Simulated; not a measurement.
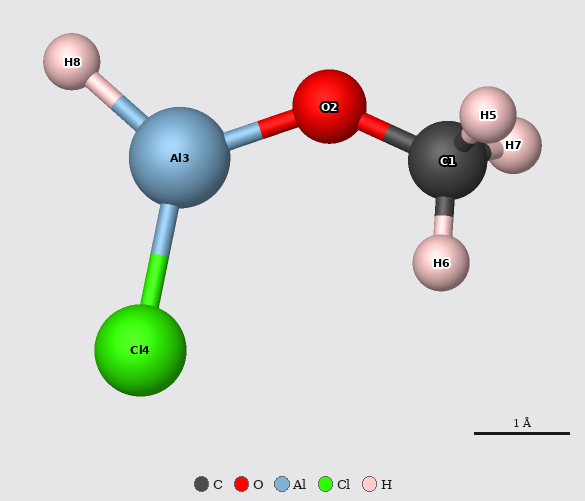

**Figure 1.** The input geometry (ball-and-stick view, seen at a tilt; atoms are numbered from 1 in the order of the input). Sticks mark near contacts. Bond lengths as drawn: Al–Cl 2.10 Å, Al–H 1.56 Å, Al–O 1.67 Å, C–H 1.09 to 1.10 Å and C–O 1.40 Å.

**Geometry relaxation, with input and output: CH₄AlClO (charge +1)**

CH₄AlClO, charge +1, multiplicity 2, computed with wB97X-V/def2-SVP, UKS.

The geometry comes from this level: PBE0-D4/def2-TZVP. Figures and captions count atoms from 1; the log counts them from 0 in places.

Input:
```yaml
crystal:
  periodic: [false, false, false]
  atoms:
    - {symbol: C, position_ang: [0.132200, 1.250600, 0.263000]}
    - {symbol: O, position_ang: [0.645300, 0.052000, -0.246000]}
    - {symbol: Al, position_ang: [0.103400, -1.519700, -0.426600]}
    - {symbol: Cl, position_ang: [-1.829000, -2.007800, 0.224400]}
    - {symbol: H, position_ang: [0.118400, 2.012400, -0.522500]}
    - {symbol: H, position_ang: [-0.886500, 1.136200, 0.650000]}
    - {symbol: H, position_ang: [0.770200, 1.612600, 1.075000]}
    - {symbol: H, position_ang: [1.038000, -2.593300, -1.072900]}
basis:
  gaussian: {orbitals: def2-SVP}
total_charge: 1
magnetization: {spin_polarized: true, initial_magnetization: 1}
hamiltonian: {xc: {name: wB97X-V}}
relax: {}
```

Run as:
```bash
dft run molecule.yaml --threads 1 --pin off --max-ram 3480MiB --events-out events.jsonl --progress --plain --runs-dir runs
```

Log:
```
The last accepted step is kept in runs//last_step.txt (removed where the run ends without a failure and the disk answers)
Functional definition: wB97X-V
  name "wB97X-V"
  parameter omega = 0.3/bohr
  parameter cx = 0.167
  parameter cx1 = 0.603
  parameter cx2 = 1.194
  parameter css0 = 0.556
  parameter css1 = -0.257
  parameter cos0 = 1.219
  parameter cos1 = -1.850
  parameter b = 6.0
  parameter c = 0.01
  exchange = spin_sum(e_x_unif_sr(omega)*poly(b97_u_x, 1 - cx, cx1, cx2)) + cx*exact_x_sr(omega) + exact_x_lr(omega)
  correlation = spin_sum(e_c_pw_same_spin*poly(b97_u_same, css0, css1))
      + integral(e_c_pw_opposite_spin*poly(b97_u_opposite, cos0, cos1)) + vv10(b, c)
863 factors; integrals over basis functions are off by at most 3.0e-4 eV
277 factors; integrals over basis functions are off by at most 7.3e-7 eV
mean field evaluation 1: about -22237.6979 eV, gradient 4.7e1 eV
mean field evaluation 2: about -22213.4170 eV, gradient 8.9e1 eV
mean field evaluation 4: about -22247.4429 eV, gradient 4.5e0 eV
mean field evaluation 8: about -22247.7578 eV, gradient 1.6e0 eV
mean field evaluation 16: about -22248.3110 eV, gradient 9.3e-2 eV
mean field evaluation 32: about -22248.4487 eV, gradient 8.8e-6 eV
mean field -22248.44871286 eV, -817.6154096573 hartree, gradient 1.7e-7 eV, S^2 0.754896; 6 other end points of the search recorded, 0 dependent functions left out
the calculation of the forces begins
reference -22248.44871115 eV, -817.6154095946 hartree; 24, 23 occupied and 60, 61 virtual orbitals, 863 factors
relax step   1: F+E_penalty+E_count = -22248.44871286 eV  Δ(F+E_penalty+E_count) = +0.000e0 eV  max|allowed force component| = 5.636e0 eV/Å  Δτ_max = 0.0000 Å  (256 SCF iters, accepted)
these checks for a lower state are left out or cut short: starts, cluster_reference, orbital_swaps, neighbouring_geometries, increment
863 factors; integrals over basis functions are off by at most 2.9e-4 eV
277 factors; integrals over basis functions are off by at most 8.1e-7 eV
mean field evaluation 64: about -22248.9771 eV, gradient 1.8e-5 eV
mean field -22248.97707633 eV, -817.6348266568 hartree, gradient 9.2e-6 eV, S^2 0.754307; 0 other end points of the search recorded, 0 dependent functions left out
the calculation of the forces begins
reference -22248.97707463 eV, -817.6348265943 hartree; 24, 23 occupied and 60, 61 virtual orbitals, 863 factors
relax step   2: F+E_penalty+E_count = -22248.97707633 eV  Δ(F+E_penalty+E_count) = -5.284e-1 eV  max|allowed force component| = 3.393e0 eV/Å  Δτ_max = 0.1368 Å  (60 SCF iters, accepted)
these checks for a lower state are left out or cut short: starts, cluster_reference, orbital_swaps, neighbouring_geometries, increment
863 factors; integrals over basis functions are off by at most 2.8e-4 eV
277 factors; integrals over basis functions are off by at most 8.5e-7 eV
mean field -22249.20879747 eV, -817.6433422515 hartree, gradient 2.1e-5 eV, S^2 0.754443; 0 other end points of the search recorded, 0 dependent functions left out
the calculation of the forces begins
reference -22249.20879578 eV, -817.6433421894 hartree; 24, 23 occupied and 60, 61 virtual orbitals, 863 factors
relax step   3: F+E_penalty+E_count = -22249.20879747 eV  Δ(F+E_penalty+E_count) = -2.317e-1 eV  max|allowed force component| = 5.117e-1 eV/Å  Δτ_max = 0.0936 Å  (56 SCF iters, accepted)
these checks for a lower state are left out or cut short: starts, cluster_reference, orbital_swaps, neighbouring_geometries, increment
863 factors; integrals over basis functions are off by at most 2.8e-4 eV
277 factors; integrals over basis functions are off by at most 8.4e-7 eV
mean field -22249.19781236 eV, -817.6429385564 hartree, gradient 1.3e-5 eV, S^2 0.754712; 0 other end points of the search recorded, 0 dependent functions left out
the calculation of the forces begins
reference -22249.19781070 eV, -817.6429384953 hartree; 24, 23 occupied and 60, 61 virtual orbitals, 863 factors
relax step   4: F+E_penalty+E_count = -22249.19781236 eV  Δ(F+E_penalty+E_count) = +1.099e-2 eV  max|allowed force component| = 7.892e-1 eV/Å  Δτ_max = 0.0894 Å  (56 SCF iters, rejected (line search))
these checks for a lower state are left out or cut short: starts, cluster_reference, orbital_swaps, neighbouring_geometries, increment
863 factors; integrals over basis functions are off by at most 2.8e-4 eV
277 factors; integrals over basis functions are off by at most 8.6e-7 eV
mean field -22249.23045826 eV, -817.6441382709 hartree, gradient 1.8e-5 eV, S^2 0.754641; 0 other end points of the search recorded, 0 dependent functions left out
the calculation of the forces begins
reference -22249.23045658 eV, -817.6441382092 hartree; 24, 23 occupied and 60, 61 virtual orbitals, 863 factors
relax step   5: F+E_penalty+E_count = -22249.23045826 eV  Δ(F+E_penalty+E_count) = -2.166e-2 eV  max|allowed force component| = 1.443e-1 eV/Å  Δτ_max = 0.0435 Å  (56 SCF iters, accepted)
these checks for a lower state are left out or cut short: starts, cluster_reference, orbital_swaps, neighbouring_geometries, increment
863 factors; integrals over basis functions are off by at most 2.8e-4 eV
277 factors; integrals over basis functions are off by at most 8.6e-7 eV
mean field evaluation 96: about -22249.2331 eV, gradient 6.5e-5 eV
mean field -22249.23306030 eV, -817.6442338942 hartree, gradient 2.6e-5 eV, S^2 0.754622; 0 other end points of the search recorded, 0 dependent functions left out
the calculation of the forces begins
reference -22249.23305862 eV, -817.6442338325 hartree; 24, 23 occupied and 60, 61 virtual orbitals, 863 factors
relax step   6: F+E_penalty+E_count = -22249.23306030 eV  Δ(F+E_penalty+E_count) = -2.602e-3 eV  max|allowed force component| = 1.574e-1 eV/Å  Δτ_max = 0.0322 Å  (52 SCF iters, accepted)
these checks for a lower state are left out or cut short: starts, cluster_reference, orbital_swaps, neighbouring_geometries, increment
863 factors; integrals over basis functions are off by at most 2.8e-4 eV
277 factors; integrals over basis functions are off by at most 8.6e-7 eV
mean field -22249.23450892 eV, -817.6442871301 hartree, gradient 2.7e-5 eV, S^2 0.754586; 0 other end points of the search recorded, 0 dependent functions left out
the calculation of the forces begins
reference -22249.23450724 eV, -817.6442870683 hartree; 24, 23 occupied and 60, 61 virtual orbitals, 863 factors
relax step   7: F+E_penalty+E_count = -22249.23450892 eV  Δ(F+E_penalty+E_count) = -1.449e-3 eV  max|allowed force component| = 6.240e-2 eV/Å  Δτ_max = 0.0394 Å  (53 SCF iters, accepted)
these checks for a lower state are left out or cut short: starts, cluster_reference, orbital_swaps, neighbouring_geometries, increment
863 factors; integrals over basis functions are off by at most 2.8e-4 eV
277 factors; integrals over basis functions are off by at most 8.6e-7 eV
mean field -22249.23473330 eV, -817.6442953759 hartree, gradient 7.1e-6 eV, S^2 0.754565; 0 other end points of the search recorded, 0 dependent functions left out
the calculation of the forces begins
reference -22249.23473162 eV, -817.6442953141 hartree; 24, 23 occupied and 60, 61 virtual orbitals, 863 factors
relax step   8: F+E_penalty+E_count = -22249.23473330 eV  Δ(F+E_penalty+E_count) = -2.244e-4 eV  max|allowed force component| = 2.285e-2 eV/Å  Δτ_max = 0.0111 Å  (40 SCF iters, accepted)
these checks for a lower state are left out or cut short: starts, cluster_reference, orbital_swaps, neighbouring_geometries, increment
863 factors; integrals over basis functions are off by at most 2.8e-4 eV
277 factors; integrals over basis functions are off by at most 8.6e-7 eV
mean field -22249.23476614 eV, -817.6442965826 hartree, gradient 1.2e-5 eV, S^2 0.754570; 0 other end points of the search recorded, 0 dependent functions left out
the calculation of the forces begins
reference -22249.23476446 eV, -817.6442965208 hartree; 24, 23 occupied and 60, 61 virtual orbitals, 863 factors
relax step   9: F+E_penalty+E_count = -22249.23476614 eV  Δ(F+E_penalty+E_count) = -3.284e-5 eV  max|allowed force component| = 1.049e-2 eV/Å  Δτ_max = 0.0045 Å  (52 SCF iters, accepted)
these checks for a lower state are left out or cut short: starts, cluster_reference, orbital_swaps, neighbouring_geometries, increment
863 factors; integrals over basis functions are off by at most 2.8e-4 eV
277 factors; integrals over basis functions are off by at most 8.6e-7 eV
mean field -22249.23477616 eV, -817.6442969508 hartree, gradient 4.9e-6 eV, S^2 0.754573; 0 other end points of the search recorded, 0 dependent functions left out
the calculation of the forces begins
reference -22249.23477448 eV, -817.6442968890 hartree; 24, 23 occupied and 60, 61 virtual orbitals, 863 factors
relax step  10: F+E_penalty+E_count = -22249.23477616 eV  Δ(F+E_penalty+E_count) = -1.002e-5 eV  max|allowed force component| = 2.223e-3 eV/Å  Δτ_max = 0.0027 Å  (82 SCF iters, accepted)
863 factors; integrals over basis functions are off by at most 2.8e-4 eV
277 factors; integrals over basis functions are off by at most 8.6e-7 eV
mean field evaluation 128: about -22234.5280 eV, gradient 4.9e1 eV
```

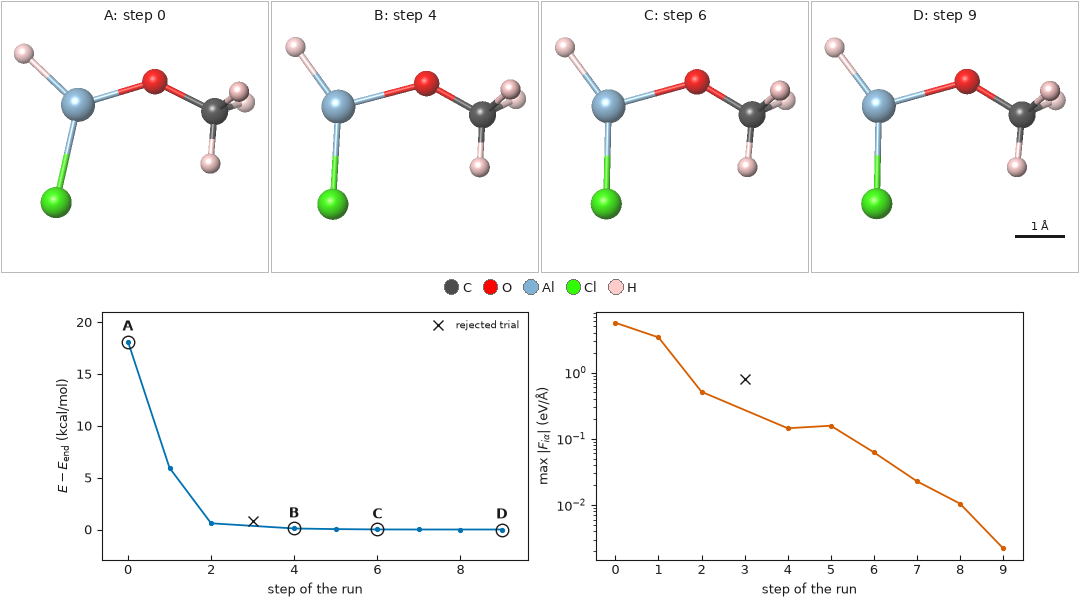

**Figure 2.** Frames of the relaxation (ball-and-stick view, seen on its broad side) above the curves, on which the letters mark them (the first geometry is step 0 here and step 1 in the log).

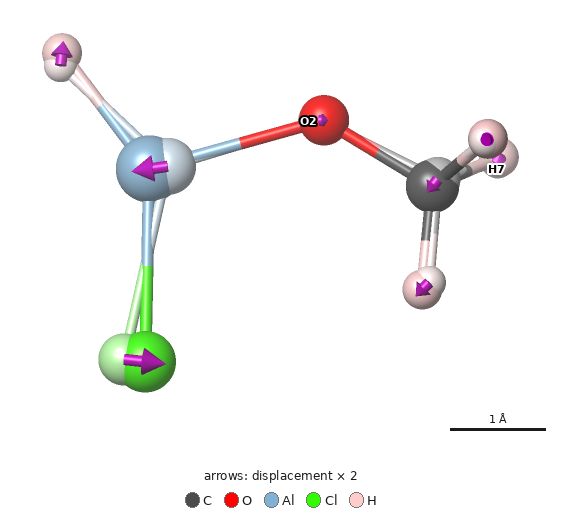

**Figure 3.** Start (faint) and end (solid) with the displacements as pink arrows, magnified 2 times (ball-and-stick view, seen on its broad side). The two geometries are laid on each other by the best rigid fit. The largest move after the best rigid fit is that of Cl4, 0.22 Å. Largest moves by element: Cl 0.22 Å, Al 0.19 Å, H 0.13 Å, C 0.09 Å, O 0.05 Å. Among the contacts that change: O2–Al3 1.672 → 1.909 Å, C1–O2 1.400 → 1.346 Å, Al3–Cl4 2.097 → 2.049 Å, C1–H5 1.094 → 1.128 Å. Among the angles that change: Cl4–Al3–H8 121.3° → 142.2°, O2–Al3–Cl4 118.9° → 106.3°, H5–C1–H7 108.0° → 95.9°. The energy falls by 18.1 kcal/mol in 9 geometry steps. Largest force component: 5.6 eV/Å at the start, 0.0022 eV/Å at the end. The line search rejected the trial step at point 3 (counted from 0) and went back. (Atoms are counted from 1 in the order of the input.)

```
mean field -22249.23477616 eV, -817.6442969508 hartree, gradient 4.9e-6 eV, S^2 0.754573; 3 other end points of the search recorded, 0 dependent functions left out
the calculation of the forces begins
reference -22249.23477448 eV, -817.6442968890 hartree; 24, 23 occupied and 60, 61 virtual orbitals, 863 factors
Total energy: -22249.23477448 eV, -817.6442968890 hartree
Atom 0 at     0.064775     1.195648     0.277282 Å, force     0.000487    -0.001495    -0.000421 eV/Å
Atom 1 at     0.646083     0.099559    -0.244220 Å, force    -0.000770     0.002223    -0.000092 eV/Å
Atom 2 at     0.067143    -1.706850    -0.460296 Å, force     0.000198     0.000054     0.000670 eV/Å
Atom 3 at    -1.843535    -1.791232     0.274018 Å, force    -0.000678    -0.000012    -0.000578 eV/Å
Atom 4 at     0.156926     2.022193    -0.484924 Å, force    -0.000248     0.000014    -0.000111 eV/Å
Atom 5 at    -0.953874     1.061432     0.671696 Å, force     0.000059    -0.000732     0.000352 eV/Å
Atom 6 at     0.788851     1.641429     1.018876 Å, force     0.000833     0.000003    -0.000114 eV/Å
Atom 7 at     1.165631    -2.579178    -1.108032 Å, force     0.000120    -0.000056     0.000294 eV/Å
Dipole moment:     0.666209     0.787410    -0.061543 e Å
```

Trajectory as extended XYZ (Å, eV, eV/Å), 10 frames, from step=1 to step=10:
```
8
Properties=species:S:1:pos:R:3:forces:R:3 step=1 energy=-22248.44871
C     0.1322    1.2506    0.2630   -1.1461  -1.9952  -0.0110
O     0.6453    0.0520   -0.2460    0.8253   5.6357   1.0862
Al    0.1034   -1.5197   -0.4266   -1.8673  -5.4753  -0.6353
Cl   -1.8290   -2.0078    0.2244    0.6281   0.6234  -0.0945
H     0.1184    2.0124   -0.5225    0.6624   0.6396  -0.6669
H    -0.8865    1.1362    0.6500   -0.2229  -0.2461   0.0228
H     0.7702    1.6126    1.0750    1.0313   0.4154   0.2325
H     1.0380   -2.5933   -1.0729    0.0890   0.4025   0.0662
8
Properties=species:S:1:pos:R:3:forces:R:3 step=2 energy=-22248.97708
C     0.0788    1.2243    0.2784   -0.2583  -1.1999  -0.1887
O     0.5975    0.0512   -0.2276    0.4410   3.3934   0.6770
Al    0.1005   -1.6042   -0.4467   -1.0363  -2.9544  -0.3304
Cl   -1.8286   -1.8750    0.2575    0.3163   0.1926  -0.0784
H     0.1584    1.9939   -0.5295    0.2711   0.2024  -0.0551
H    -0.9446    1.1218    0.6699   -0.0007  -0.0329  -0.0074
H     0.8017    1.5998    1.0449    0.2638   0.2042  -0.0657
H     1.1282   -2.5687   -1.1026    0.0030   0.1945   0.0487
8
Properties=species:S:1:pos:R:3:forces:R:3 step=3 energy=-22249.20880
C     0.0523    1.2166    0.2874    0.1289  -0.2366  -0.1169
O     0.5681    0.0795   -0.2107    0.2966   0.4675  -0.0007
Al    0.0778   -1.6941   -0.4600   -0.2092  -0.5117  -0.0461
Cl   -1.8315   -1.8678    0.2589   -0.0773  -0.0093   0.0287
H     0.2040    2.0084   -0.5022   -0.0740   0.0817   0.0306
H    -0.9687    1.1395    0.6863   -0.0400   0.0767   0.0373
H     0.8210    1.6306    1.0021   -0.0590   0.0723   0.0644
H     1.1690   -2.5696   -1.1173    0.0339   0.0594   0.0027
8
Properties=species:S:1:pos:R:3:forces:R:3 step=4 energy=-22249.19781 accepted=F
C     0.0824    1.1678    0.2623   -0.4518   0.7892   0.3997
O     0.6303    0.0723   -0.2456    0.0584  -0.0373  -0.0455
Al    0.0334   -1.6936   -0.4496   -0.0361  -0.3236  -0.0413
Cl   -1.8731   -1.8655    0.2731    0.0037   0.0581   0.0041
H     0.1770    2.0062   -0.4887    0.1730   0.0205  -0.0636
H    -0.9391    1.1160    0.6759    0.0175  -0.3302  -0.0956
H     0.7990    1.6253    1.0066    0.1722   0.0166  -0.0759
H     1.1819   -2.4856   -1.0896    0.0631  -0.1933  -0.0819
8
Properties=species:S:1:pos:R:3:forces:R:3 step=5 energy=-22249.23046
C     0.0661    1.2046    0.2785    0.0030   0.0763   0.0109
O     0.6074    0.0856   -0.2284    0.0402   0.1443   0.0221
Al    0.0569   -1.7153   -0.4573   -0.0727  -0.0896   0.0049
Cl   -1.8554   -1.8723    0.2653    0.0466   0.0331  -0.0101
H     0.1919    2.0283   -0.4866   -0.0164  -0.0629  -0.0079
H    -0.9560    1.1211    0.6794    0.0130  -0.0434  -0.0153
H     0.8080    1.6505    1.0064   -0.0120  -0.0613  -0.0071
H     1.1731   -2.5594   -1.1129   -0.0016   0.0034   0.0027
8
Properties=species:S:1:pos:R:3:forces:R:3 step=6 energy=-22249.23306
C     0.0677    1.1994    0.2764   -0.0841   0.1574   0.0732
O     0.6236    0.0923   -0.2340    0.0769  -0.0837  -0.0543
Al    0.0568   -1.7128   -0.4573    0.0076  -0.0139  -0.0050
Cl   -1.8526   -1.8408    0.2712   -0.0022   0.0189   0.0048
H     0.1784    2.0241   -0.4881    0.0033  -0.0263   0.0079
H    -0.9539    1.0957    0.6736    0.0042  -0.0194  -0.0068
H     0.8001    1.6438    1.0133   -0.0045  -0.0186  -0.0167
H     1.1719   -2.5588   -1.1106   -0.0013  -0.0144  -0.0031
8
Properties=species:S:1:pos:R:3:forces:R:3 step=7 energy=-22249.23451
C     0.0662    1.1961    0.2762   -0.0624   0.0548   0.0413
O     0.6402    0.0965   -0.2404    0.0293  -0.0510  -0.0270
Al    0.0633   -1.7113   -0.4595    0.0138   0.0305   0.0031
Cl   -1.8456   -1.8024    0.2764   -0.0110  -0.0023   0.0031
H     0.1638    2.0219   -0.4862    0.0107  -0.0020  -0.0052
H    -0.9545    1.0721    0.6697    0.0073  -0.0134  -0.0065
H     0.7897    1.6407    1.0191    0.0115  -0.0013  -0.0049
H     1.1689   -2.5706   -1.1109    0.0008  -0.0153  -0.0039
8
Properties=species:S:1:pos:R:3:forces:R:3 step=8 energy=-22249.23473
C     0.0653    1.1968    0.2770   -0.0121  -0.0130   0.0029
O     0.6479    0.1006   -0.2433   -0.0035  -0.0229  -0.0054
Al    0.0666   -1.7068   -0.4594    0.0044   0.0096  -0.0002
Cl   -1.8436   -1.7935    0.2759    0.0034   0.0046  -0.0004
H     0.1583    2.0222   -0.4858    0.0009   0.0075   0.0008
H    -0.9543    1.0610    0.6688    0.0037   0.0072   0.0006
H     0.7876    1.6409    1.0209    0.0016   0.0074   0.0014
H     1.1641   -2.5783   -1.1097    0.0015  -0.0004   0.0003
8
Properties=species:S:1:pos:R:3:forces:R:3 step=9 energy=-22249.23477
C     0.0644    1.1954    0.2772    0.0080  -0.0074  -0.0049
O     0.6466    0.0992   -0.2438   -0.0036   0.0105   0.0035
Al    0.0675   -1.7072   -0.4602   -0.0004   0.0025   0.0008
Cl   -1.8427   -1.7891    0.2755   -0.0018  -0.0031  -0.0006
H     0.1574    2.0217   -0.4851   -0.0004   0.0000   0.0008
H    -0.9546    1.0611    0.6704   -0.0010  -0.0017   0.0005
H     0.7878    1.6409    1.0197   -0.0001   0.0003  -0.0007
H     1.1656   -2.5790   -1.1092   -0.0007  -0.0010   0.0006
8
Properties=species:S:1:pos:R:3:forces:R:3 step=10 energy=-22249.23478
C     0.0648    1.1956    0.2773    0.0005  -0.0015  -0.0004
O     0.6461    0.0996   -0.2442   -0.0008   0.0022  -0.0001
Al    0.0671   -1.7068   -0.4603    0.0002   0.0001   0.0007
Cl   -1.8435   -1.7912    0.2740   -0.0007   0.0000  -0.0006
H     0.1569    2.0222   -0.4849   -0.0002   0.0000  -0.0001
H    -0.9539    1.0614    0.6717    0.0001  -0.0007   0.0004
H     0.7889    1.6414    1.0189    0.0008   0.0000  -0.0001
H     1.1656   -2.5792   -1.1080    0.0001  -0.0001   0.0003
```

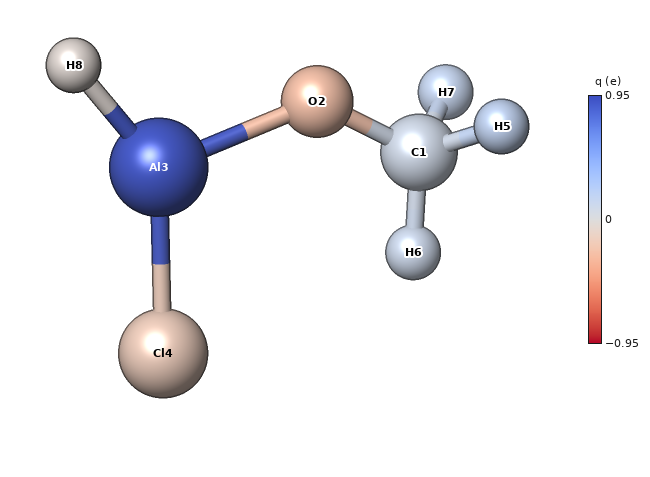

**Figure 4.** Mulliken charges, as the colour of each atom (ball-and-stick view, seen at a tilt; atoms are numbered from 1 in the order of the input). By element: C +0.09, O −0.27, Al +0.90, Cl −0.17 and H −0.04 to +0.18 e.

Key numbers:

| quantity | value |
| --- | --- |
| outcome | converged |
| total energy | −817.644297 hartree |
| basis functions | 84 |
| largest force | 0.002 eV/Å |
| ⟨S²⟩ | 0.755 |
| SCF solution under orbital rotations | stable |
| hardware | 1 thread of Arm Neoverse V2, 24 GiB of memory available, shared host |
| wall time | 4.5 min |
| peak memory | 0.39 GiB |
